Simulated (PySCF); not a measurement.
**C₆H₈N₂S: runs on many settings**

Aim: see how C₆H₈N₂S (`C[C@@H]1C[C@@H]1c1cnsn1`) answers to the choice of functional, basis, grid and SCF options.

The runs use PySCF 2.14.0, with density-fitted response routines of our own; the level of theory stands in each step. All values are computed, except where a source is named. Atoms are numbered from 0 throughout.

## (1) Starting geometry

17 atoms, charge 0, multiplicity 1; geometry from: GFN2-xTB.

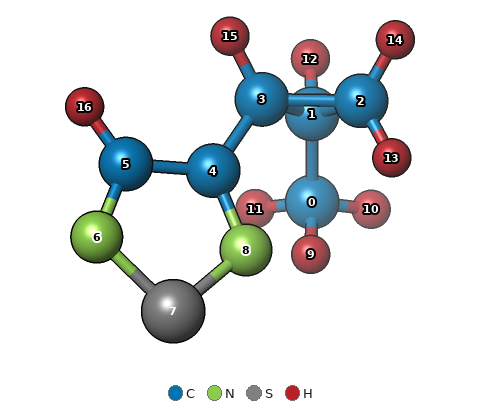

As it starts; carbon blue, nitrogen green, sulfur grey, hydrogen red, atoms numbered.

## (2) Indirect couplings: PBE0/def2-SVPD in dichloromethane

The job: settings as JSON, then the geometry in Å.

```
{"job": {"kind": "j", "xc": "PBE0", "basis": "def2-SVPD", "solvent": "dichloromethane", "scf": {"aux": "def2-qzvpp-jkfit"}}, "charge": 0, "multiplicity": 1}
C     -1.518426     0.955690    -0.661333
C     -1.230779    -0.502131    -0.424446
C     -1.221563    -1.054226     0.959622
C      0.079195    -0.949022     0.201130
C      1.093995     0.017381     0.616015
C      2.479629    -0.079136     0.321951
N      3.185160     0.912287     0.804619
S      2.192359     1.927590     1.592293
N      0.823203     1.098738     1.324160
H     -1.082633     1.558455     0.131290
H     -2.593762     1.125445    -0.678127
H     -1.104430     1.277645    -1.616001
H     -1.600816    -1.154012    -1.208204
H     -1.354667    -0.356568     1.771861
H     -1.622433    -2.039460     1.143289
H      0.508557    -1.865670    -0.186674
H      2.960413    -0.860977    -0.236755
```

Level: PBE0/def2-SVPD indirect spin-spin coupling, non-relativistic, IEF-PCM dichloromethane.

On the command line:

```
> OMP_NUM_THREADS=1 python probes_run.py task.json out
```

This one command runs all jobs of the session in turn.

What it wrote:

```text
final grid: 143960 points
cycle   1  E = -740.1846611033  dE =  1.662e+00  |g| = 3.833e-01  |ddm| = 7.820e+00
cycle   2  E = -740.1740012764  dE =  1.066e-02  |g| = 4.457e-01  |ddm| = 1.733e+00
cycle   3  E = -740.2244358693  dE = -5.043e-02  |g| = 5.116e-02  |ddm| = 8.647e-01
cycle   4  E = -740.2248987181  dE = -4.628e-04  |g| = 2.726e-02  |ddm| = 1.479e-01
cycle   5  E = -740.2250799344  dE = -1.812e-04  |g| = 5.964e-03  |ddm| = 6.314e-02
cycle   6  E = -740.2250864791  dE = -6.545e-06  |g| = 3.377e-03  |ddm| = 1.685e-02
cycle   7  E = -740.2250890319  dE = -2.553e-06  |g| = 8.415e-04  |ddm| = 6.408e-03
cycle   8  E = -740.2250891848  dE = -1.529e-07  |g| = 2.493e-04  |ddm| = 1.880e-03
cycle   9  E = -740.2250892001  dE = -1.527e-08  |g| = 9.394e-05  |ddm| = 6.574e-04
cycle  10  E = -740.2250892022  dE = -2.081e-09  |g| = 3.401e-05  |ddm| = 2.497e-04
cycle  11  E = -740.2250892025  dE = -2.913e-10  |g| = 1.202e-05  |ddm| = 9.416e-05
converged SCF energy = -740.2250892025

Indirect spin-spin couplings (Hz)
  i      j    bonds     total        FC       PSO       DSO        SD
  0 C    9 H    1    159.081   157.471     0.770     0.840         -
  0 C   10 H    1    159.510   157.769     1.027     0.713         -
  0 C   11 H    1    156.119   154.378     1.007     0.734         -
  0 C   12 H    2     -2.056    -1.949     0.097    -0.204         -
  0 C   13 H    3      6.535     6.476    -0.032     0.092         -
  0 C   14 H    3      3.817     3.955     0.266    -0.404         -
  0 C   15 H    3      2.041     2.161     0.259    -0.379         -
  1 C    9 H    2    -10.719   -10.792     0.064     0.009         -
  1 C   10 H    2     -7.118    -7.123     0.059    -0.054         -
  1 C   11 H    2     -8.229    -8.183    -0.002    -0.045         -
  1 C   12 H    1    202.187   200.691     0.418     1.078         -
  1 C   13 H    2     -5.421    -5.350     0.113    -0.183         -
  1 C   14 H    2     -4.801    -4.693     0.158    -0.266         -
  1 C   15 H    2     -4.607    -4.670     0.206    -0.143         -
  1 C   16 H    4     -0.436    -0.393     0.088    -0.131         -
  2 C    9 H    3      3.238     3.185    -0.059     0.112         -
  2 C   10 H    3      1.624     1.681     0.058    -0.115         -
  2 C   11 H    3     11.264    11.441     0.253    -0.429         -
  2 C   12 H    2     -4.685    -4.571     0.143    -0.257         -
  2 C   13 H    1    196.975   195.545     0.444     0.986         -
  2 C   14 H    1    205.194   203.764     0.538     0.891         -
  2 C   15 H    2     -4.539    -4.606     0.292    -0.224         -
  2 C   16 H    4     -0.362    -0.295     0.147    -0.214         -
  3 C    9 H    3      2.774     2.680    -0.053     0.147         -
  3 C   10 H    3     10.076    10.215     0.240    -0.378         -
  3 C   11 H    3      1.483     1.502     0.050    -0.069         -
  3 C   12 H    2     -3.969    -4.018     0.155    -0.106         -
  3 C   13 H    2     -5.895    -6.026     0.247    -0.116         -
  3 C   14 H    2     -4.160    -4.229     0.258    -0.189         -
  3 C   15 H    1    202.662   200.961     0.508     1.193         -
  3 C   16 H    3      0.799     0.794    -0.103     0.109         -
  4 C   10 H    4     -0.423    -0.355     0.145    -0.213         -
  4 C   12 H    3      3.269     3.338     0.182    -0.251         -
  4 C   13 H    3      6.153     6.209    -0.303     0.247         -
  4 C   14 H    3      2.484     2.562     0.176    -0.254         -
  4 C   15 H    2     -2.338    -1.988    -0.473     0.123         -
  4 C   16 H    2     13.167    13.948    -0.622    -0.159         -
  5 C   13 H    4     -0.419    -0.375     0.141    -0.185         -
  5 C   15 H    3      3.411     3.475    -0.324     0.260         -
  5 C   16 H    1    237.264   236.560    -0.408     1.111         -
  6 N   16 H    2    -13.621   -14.610     0.865     0.124         -
  7 S   15 H    4     -0.222    -0.029    -0.093    -0.100         -
  7 S   16 H    3      4.900     4.944     0.130    -0.174         -
  8 N    9 H    5      0.369     0.548     0.185    -0.363         -
  8 N   10 H    5     -0.178    -0.145    -0.057     0.024         -
  8 N   12 H    4     -1.073    -1.124    -0.060     0.110         -
  8 N   13 H    4      0.186     0.270     0.145    -0.229         -
  8 N   14 H    4     -0.249    -0.266    -0.064     0.081         -
  8 N   15 H    3     -4.584    -4.763     0.023     0.156         -
  8 N   16 H    3     -1.151    -1.397     0.026     0.220         -
  9 H   10 H    2    -14.616   -14.238     1.846    -2.223         -
  9 H   11 H    2    -14.108   -13.760     1.777    -2.125         -
  9 H   12 H    3      8.868     9.629     1.881    -2.642         -
  9 H   13 H    4      0.311    -0.237    -1.258     1.806         -
  9 H   14 H    4     -0.578    -0.183     1.126    -1.520         -
  9 H   15 H    4     -0.698    -0.282     1.175    -1.591         -
  9 H   16 H    6     -0.223     0.015     0.598    -0.836         -
 10 H   11 H    2    -13.700   -13.273     2.077    -2.504         -
 10 H   12 H    3      2.110     2.239     0.445    -0.573         -
 10 H   13 H    4     -0.375    -0.384     0.034    -0.024         -
 10 H   14 H    4     -0.477    -0.203     0.724    -0.998         -
 10 H   15 H    4     -0.339     0.098     1.272    -1.709         -
 10 H   16 H    6     -0.226     0.030     0.746    -1.002         -
 11 H   12 H    3      2.776     2.846     0.312    -0.382         -
 11 H   13 H    4     -0.785    -0.412     1.098    -1.471         -
 11 H   14 H    4      0.180     0.639     1.315    -1.775         -
 11 H   15 H    4     -0.292    -0.047     0.671    -0.916         -
 12 H   13 H    3      4.260     5.022     1.903    -2.665         -
 12 H   14 H    3      6.385     6.387     0.223    -0.226         -
 12 H   15 H    3      6.566     6.404    -0.087     0.248         -
 13 H   14 H    2     -8.272    -7.706     2.169    -2.735         -
 13 H   15 H    3      3.271     3.930     1.855    -2.514         -
 13 H   16 H    5     -0.267     0.020     0.785    -1.071         -
 14 H   15 H    3      6.505     6.433     0.158    -0.086         -
 14 H   16 H    5     -0.188    -0.033     0.535    -0.691         -
 15 H   16 H    4      0.434    -0.044    -0.999     1.478         -
```

Run time: 39 s. Hardware: 1 thread of Intel Xeon 6975P-C, shared host; peak memory 1.2 GiB.

The basis is not made for couplings: without tight functions at the nuclei these values are rough.

A choice of the couplings up to four bonds, sorted by the number of bonds, with means over like pairs; isotopes 13C, 1H, 15N, 33S:

| pair | bonds | J (Hz) | Fermi contact (Hz) | dihedral (°) |
| --- | --- | --- | --- | --- |
| C5–H16 | 1 | 237.3 | 236.6 | – |
| C2–H14 | 1 | 205.2 | 203.8 | – |
| C3–H15 | 1 | 202.7 | 201.0 | – |
| C1–H12 | 1 | 202.2 | 200.7 | – |
| C2–H13 | 1 | 197.0 | 195.5 | – |
| C0–H9 | 1 | 158.2 | 156.5 | – |
| H9–H10 | 2 | -14.1 | -13.8 | – |
| N6–H16 | 2 | -13.6 | -14.6 | – |
| C4–H16 | 2 | 13.2 | 13.9 | – |
| C1–H9 | 2 | -8.7 | -8.7 | – |
| H13–H14 | 2 | -8.3 | -7.7 | – |
| C3–H13 | 2 | -5.9 | -6.0 | – |
| C1–H13 | 2 | -5.4 | -5.3 | – |
| C1–H14 | 2 | -4.8 | -4.7 | – |
| C2–H12 | 2 | -4.7 | -4.6 | – |
| H12–H15 | 3 | 6.6 | 6.4 | 0 |
| C0–H13 | 3 | 6.5 | 6.5 | -4 |
| H14–H15 | 3 | 6.5 | 6.4 | 4 |
| H12–H14 | 3 | 6.4 | 6.4 | -3 |
| C4–H13 | 3 | 6.2 | 6.2 | 3 |
| C2–H9 | 3 | 5.4 | 5.4 | – |
| S7–H16 | 3 | 4.9 | 4.9 | 180 |
| C3–H9 | 3 | 4.8 | 4.8 | – |
| H9–H12 | 3 | 4.6 | 4.9 | – |
| N8–H12 | 4 | -1.1 | -1.1 | – |

The spin-dipole term was not solved, so all couplings lack that part.

The response was solved for the nuclei of H alone, so couplings that need other nuclei can be missing.

Quadrupole couplings from the field gradients of the same density:

| atom | isotope | eQq/h (MHz) | η |
| --- | --- | --- | --- |
| S7 | 33S | -36.1 | 0.54 |
| N6 | 14N | -4.212 | 0.02 |
| N8 | 14N | -3.869 | 0.22 |

## (3) TDDFT and polarisability: PW91/pcSseg-0

Settings changed since step 2:

```diff
@@ -1,2 +1,2 @@
-{"job": {"kind": "j", "xc": "PBE0", "basis": "def2-SVPD", "solvent": "dichloromethane", "scf": {"aux": "def2-qzvpp-jkfit"}}, "charge": 0, "multiplicity": 1}
+{"job": {"kind": "uv", "xc": "PW91", "basis": "pcSseg-0", "nstates": 25, "ntriplets": 0, "tda": true, "scf": {"conv": 1e-11, "guess": "atom"}}, "charge": 0, "multiplicity": 1}
 C     -1.518426     0.955690    -0.661333
```

Method: TDA PW91/pcSseg-0, vertical, gas phase, core orbitals frozen in the response.

What it wrote:

```text
final grid: 143960 points
cycle   1  E = -739.0374727603  dE =  3.203e+00  |g| = 1.599e+00  |ddm| = 5.436e+00
cycle   2  E = -737.8505001375  dE =  1.187e+00  |g| = 2.503e+00  |ddm| = 5.842e+00
cycle   3  E = -739.6523069227  dE = -1.802e+00  |g| = 4.253e-01  |ddm| = 4.869e+00
cycle   4  E = -739.6571441904  dE = -4.837e-03  |g| = 4.184e-01  |ddm| = 1.246e+00
cycle   5  E = -739.7004599383  dE = -4.332e-02  |g| = 1.025e-01  |ddm| = 5.742e-01
cycle   6  E = -739.7019562682  dE = -1.496e-03  |g| = 6.799e-02  |ddm| = 1.864e-01
cycle   7  E = -739.7030036032  dE = -1.047e-03  |g| = 1.677e-02  |ddm| = 8.842e-02
cycle   8  E = -739.7030659344  dE = -6.233e-05  |g| = 4.524e-03  |ddm| = 2.065e-02
cycle   9  E = -739.7030711344  dE = -5.200e-06  |g| = 8.309e-04  |ddm| = 8.709e-03
cycle  10  E = -739.7030713099  dE = -1.756e-07  |g| = 3.173e-04  |ddm| = 1.929e-03
cycle  11  E = -739.7030713334  dE = -2.351e-08  |g| = 8.501e-05  |ddm| = 5.162e-04
cycle  12  E = -739.7030713353  dE = -1.849e-09  |g| = 2.471e-05  |ddm| = 1.549e-04
cycle  13  E = -739.7030713354  dE = -1.269e-10  |g| = 1.235e-05  |ddm| = 5.871e-05
cycle  14  E = -739.7030713355  dE = -3.934e-11  |g| = 3.277e-06  |ddm| = 2.335e-05
cycle  15  E = -739.7030713355  dE =  1.819e-12  |g| = 2.713e-06  |ddm| = 7.469e-06
converged SCF energy = -739.7030713355

Static polarisability (au): isotropic 78.485, principal 57.137 76.235 102.082

Singlet excitations
state   eV       nm        f      main configurations
  1   4.5057    275.2   0.00291   H->L 0.83, H-1->L 0.15
  2   4.8516    255.6   0.06638   H-1->L 0.43, H-2->L 0.36, H->L 0.10
  3   5.1001    243.1   0.05602   H-2->L 0.55, H-1->L 0.28
  4   5.6415    219.8   0.00656   H-3->L 0.78
  5   6.2583    198.1   0.00255   H->L+1 0.78
  6   6.3709    194.6   0.00425   H-1->L+1 0.77
  7   6.4202    193.1   0.00455   H-6->L 0.69, H->L+2 0.14, H-5->L 0.10
  8   6.5709    188.7   0.04316   H-5->L 0.20, H-6->L 0.17, H-1->L+1 0.12
  9   6.5921    188.1   0.04361   H->L+2 0.52, H-5->L 0.08, H-1->L+2 0.08
 10   6.8161    181.9   0.04146   H-2->L+1 0.40, H-4->L 0.23, H-5->L 0.14
 11   7.0215    176.6   0.00276   H-2->L+1 0.46, H-7->L 0.19, H-4->L 0.10
 12   7.1005    174.6   0.18757   H-1->L+2 0.51, H-2->L+2 0.15, H->L+2 0.12
 13   7.1681    173.0   0.01194   H-7->L 0.62
 14   7.3303    169.1   0.06928   H-2->L+2 0.79, H-1->L+2 0.10
 15   7.4454    166.5   0.01507   H-8->L 0.52, H-3->L+1 0.41
 16   7.6255    162.6   0.00661   H->L+3 0.89
 17   7.6685    161.7   0.00213   H-4->L+1 0.31, H-3->L+1 0.22, H-8->L 0.12
 18   7.6961    161.1   0.00102   H-4->L+1 0.52, H-10->L 0.12, H-3->L+1 0.10
 19   7.7594    159.8   0.00106   H-3->L+2 0.71, H-1->L+3 0.15
 20   7.7823    159.3   0.01252   H-1->L+3 0.78, H-3->L+2 0.13
 21   7.8771    157.4   0.00044   H-10->L 0.40, H-9->L 0.33, H->L+4 0.09
 22   7.9909    155.2   0.01249   H-9->L 0.34, H-10->L 0.32, H-5->L+1 0.15
 23   8.1398    152.3   0.01048   H-5->L+1 0.74, H-1->L+4 0.11
 24   8.3355    148.7   0.01818   H-1->L+4 0.39, H->L+4 0.31, H-9->L 0.10
 25   8.3898    147.8   0.02162   H-2->L+3 0.32, H-4->L+2 0.24, H-5->L+2 0.12
```

Run time: 21 s. Hardware: 1 thread of Intel Xeon 6975P-C, shared host; peak memory 0.49 GiB.

The orbitals next to the gap, with their largest atomic shares:

| orbital | eV | atoms |
| --- | --- | --- |
| HOMO−3 | -7.76 | N6 24 %, N8 18 %, C2 10 % |
| HOMO−2 | -7.29 | C2 25 %, N8 17 %, C1 16 % |
| HOMO−1 | -6.65 | S7 20 %, N6 13 %, N8 13 % |
| HOMO | -6.52 | N6 35 %, N8 33 %, S7 7 % |
| LUMO | -2.44 | N6 30 %, N8 27 %, S7 19 % |
| LUMO+1 | -0.41 | S7 54 %, N6 16 %, N8 15 % |
| LUMO+2 | -0.20 | C5 35 %, C4 30 %, N6 12 % |

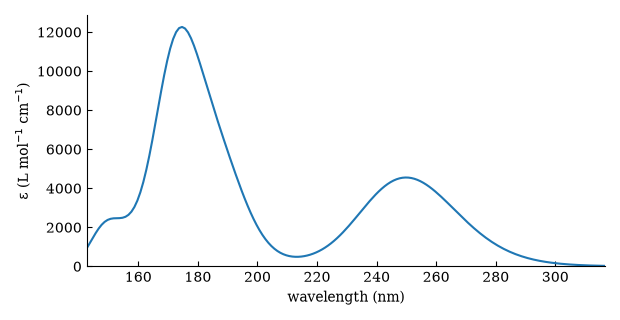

Absorption spectrum: each of the 25 states is a Gaussian band of 0.4 eV half-width at 1/e. Beyond the last state computed it falls off for lack of states.

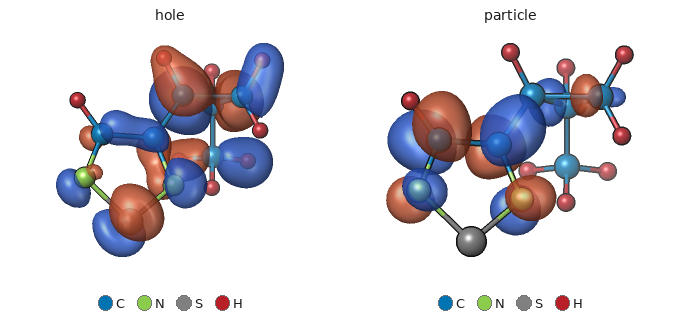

Leading natural transition orbitals of singlet state 12: the electron leaves the hole (left) for the particle orbital (right).

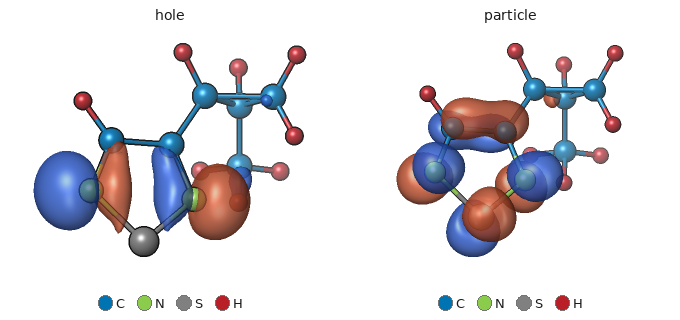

Leading natural transition orbitals of singlet state 1: the electron leaves the hole (left) for the particle orbital (right).

Ground-state properties from the same run:

| property | computed |
| --- | --- |
| dipole moment (D) | 2.12 |
| polarisability (Å³) | 11.63 |
| HOMO–LUMO gap (eV) | 4.07 |
| −ε(HOMO) (eV) | 6.52 |

The fields below are evaluated on a grid from the run's orbitals.

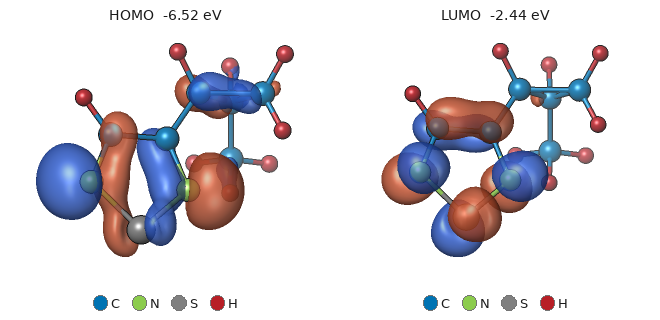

Frontier orbitals at PW91/pcSseg-0; each surface holds 70 % of the orbital's density, blue and red mark the sign.

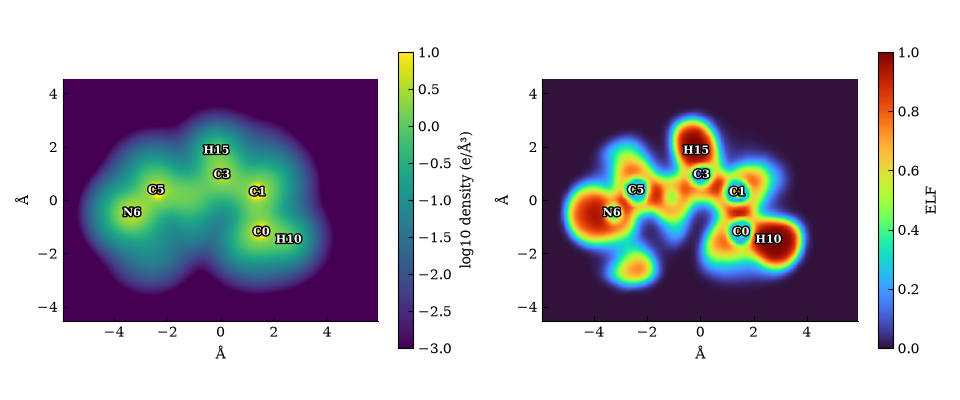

Density (left) and ELF (right) in a plane through or near 7 of the atoms.

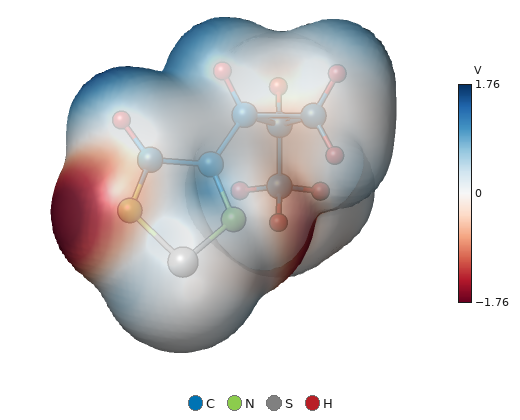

Electrostatic potential on the surface of density 0.002 e/bohr³; red is low, blue high. It runs from -1.76 V near N6 to 1.28 V near H16.

## (4) TDDFT and polarisability: B3LYP/pcSseg-1

Settings changed since step 3:

```diff
@@ -1,2 +1,2 @@
-{"job": {"kind": "uv", "xc": "PW91", "basis": "pcSseg-0", "nstates": 25, "ntriplets": 0, "tda": true, "scf": {"conv": 1e-11, "guess": "atom"}}, "charge": 0, "multiplicity": 1}
+{"job": {"kind": "uv", "xc": "B3LYP", "basis": "pcSseg-1", "nstates": 12, "ntriplets": 5, "tda": true, "scf": {"aux": "def2-universal-jkfit"}}, "charge": 0, "multiplicity": 1}
 C     -1.518426     0.955690    -0.661333
```

With the program's defaults for keys left out, this is: TDA B3LYP/pcSseg-1, vertical, gas phase, core orbitals frozen in the response.

What it wrote:

```text
final grid: 143960 points
cycle   1  E = -741.0045630079  dE =  1.675e+00  |g| = 4.841e-01  |ddm| = 4.083e+00
cycle   2  E = -740.9619612994  dE =  4.260e-02  |g| = 6.469e-01  |ddm| = 1.164e+00
cycle   3  E = -741.0628240383  dE = -1.009e-01  |g| = 7.832e-02  |ddm| = 7.124e-01
cycle   4  E = -741.0638331329  dE = -1.009e-03  |g| = 4.460e-02  |ddm| = 1.292e-01
cycle   5  E = -741.0642964900  dE = -4.634e-04  |g| = 1.495e-02  |ddm| = 5.252e-02
cycle   6  E = -741.0643391537  dE = -4.266e-05  |g| = 6.665e-03  |ddm| = 1.678e-02
cycle   7  E = -741.0643484624  dE = -9.309e-06  |g| = 1.832e-03  |ddm| = 6.463e-03
cycle   8  E = -741.0643491637  dE = -7.013e-07  |g| = 6.041e-04  |ddm| = 2.080e-03
cycle   9  E = -741.0643492392  dE = -7.553e-08  |g| = 2.145e-04  |ddm| = 6.985e-04
cycle  10  E = -741.0643492499  dE = -1.071e-08  |g| = 4.400e-05  |ddm| = 2.138e-04
cycle  11  E = -741.0643492503  dE = -4.356e-10  |g| = 1.353e-05  |ddm| = 6.117e-05
converged SCF energy = -741.0643492503

Static polarisability (au): isotropic 87.501, principal 64.272 85.746 112.487

Singlet excitations
state   eV       nm        f      main configurations
  1   5.0054    247.7   0.00747   H-1->L 0.90
  2   5.2731    235.1   0.19451   H->L 0.85
  3   5.7238    216.6   0.01129   H-2->L 0.85
  4   6.0550    204.8   0.00032   H->L+1 0.96
  5   6.3411    195.5   0.00416   H-4->L 0.78
  6   6.6104    187.6   0.02040   H-3->L 0.63, H-5->L 0.10, H-1->L+1 0.09
  7   6.9422    178.6   0.00953   H-1->L+1 0.76, H-3->L 0.09
  8   7.0761    175.2   0.02018   H-5->L 0.54, H->L+2 0.20
  9   7.1750    172.8   0.14854   H->L+2 0.39, H->L+3 0.30, H-5->L 0.14
 10   7.3693    168.2   0.00739   H-3->L+1 0.54, H-1->L+2 0.24, H->L+3 0.10
 11   7.3779    168.0   0.15824   H->L+3 0.37, H-3->L+1 0.20, H->L+2 0.20
 12   7.4542    166.3   0.07184   H-1->L+2 0.55, H->L+3 0.15, H-3->L+1 0.13

Triplet excitations (Tamm-Dancoff, eV): 3.7490 4.3008 4.5042 5.2693 5.6606
```

It took 26 s on 1 thread of Intel Xeon 6975P-C, shared host; peak memory 0.86 GiB.

In short: HOMO -7.05 eV, LUMO -1.57 eV; lowest singlet 5.01 eV.

## (5) Excited states and response: PW91/def2-SVPD

Settings changed since step 4:

```diff
@@ -1,2 +1,2 @@
-{"job": {"kind": "uv", "xc": "B3LYP", "basis": "pcSseg-1", "nstates": 12, "ntriplets": 5, "tda": true, "scf": {"aux": "def2-universal-jkfit"}}, "charge": 0, "multiplicity": 1}
+{"job": {"kind": "uv", "xc": "PW91", "basis": "def2-SVPD", "nstates": 6, "ntriplets": 5, "tda": false}, "charge": 0, "multiplicity": 1}
 C     -1.518426     0.955690    -0.661333
```

With the program's defaults for keys left out, this is: TDDFT PW91/def2-SVPD, vertical, gas phase, core orbitals frozen in the response.

What it wrote:

```text
coarse grid: 15224 points
cycle   1  E = -740.4051620277  dE =  1.354e+00  |g| = 6.097e-01  |ddm| = 8.580e+00
cycle   2  E = -740.1409888527  dE =  2.642e-01  |g| = 1.151e+00  |ddm| = 3.008e+00
cycle   3  E = -740.4969162836  dE = -3.559e-01  |g| = 1.996e-01  |ddm| = 2.110e+00
cycle   4  E = -740.5060819498  dE = -9.166e-03  |g| = 1.051e-01  |ddm| = 5.863e-01
cycle   5  E = -740.5088015696  dE = -2.720e-03  |g| = 3.315e-02  |ddm| = 2.266e-01
cycle   6  E = -740.5090227244  dE = -2.212e-04  |g| = 1.194e-02  |ddm| = 6.730e-02
cycle   7  E = -740.5090471620  dE = -2.444e-05  |g| = 6.742e-03  |ddm| = 2.872e-02
cycle   8  E = -740.5090574788  dE = -1.032e-05  |g| = 1.442e-03  |ddm| = 1.131e-02
cycle   9  E = -740.5090579173  dE = -4.386e-07  |g| = 4.951e-04  |ddm| = 3.247e-03
final grid: 143960 points
cycle  10  E = -740.6192022646  dE = -6.044e-05  |g| = 1.288e-02  |ddm| = 3.143e-01
cycle  11  E = -740.6190556418  dE =  1.466e-04  |g| = 2.615e-02  |ddm| = 6.471e-02
cycle  12  E = -740.6192376457  dE = -1.820e-04  |g| = 5.016e-03  |ddm| = 4.787e-02
cycle  13  E = -740.6192450153  dE = -7.370e-06  |g| = 1.187e-03  |ddm| = 9.866e-03
cycle  14  E = -740.6192453022  dE = -2.869e-07  |g| = 4.500e-04  |ddm| = 2.823e-03
cycle  15  E = -740.6192453411  dE = -3.888e-08  |g| = 2.156e-04  |ddm| = 9.489e-04
cycle  16  E = -740.6192453510  dE = -9.871e-09  |g| = 7.219e-05  |ddm| = 4.064e-04
cycle  17  E = -740.6192453521  dE = -1.187e-09  |g| = 1.997e-05  |ddm| = 1.651e-04
cycle  18  E = -740.6192453522  dE = -9.618e-11  |g| = 4.971e-06  |ddm| = 4.716e-05
converged SCF energy = -740.6192453522

Static polarisability (au): isotropic 100.775, principal 77.572 96.576 128.178

Singlet excitations
state   eV       nm        f      main configurations
  1   4.5379    273.2   0.08377   H->L 0.72, H-1->L 0.18
  2   4.6220    268.2   0.01907   H-1->L 0.78, H->L 0.12, H-2->L 0.09
  3   4.9154    252.2   0.01474   H-2->L 0.86
  4   5.4497    227.5   0.00041   H->L+1 0.99
  5   5.6632    218.9   0.00196   H-4->L 0.91
  6   5.9383    208.8   0.02846   H-1->L+1 0.40, H-3->L 0.36, H-5->L 0.15

Triplet excitations (Tamm-Dancoff, eV): 3.5452 4.0457 4.5421 4.6937 5.1789
```

Run time: 51 s. Hardware: 1 thread of Intel Xeon 6975P-C, shared host; peak memory 0.81 GiB.

In short: HOMO -6.27 eV, LUMO -2.38 eV; lowest singlet 4.54 eV.

(Part 1 of 2 ends here.)
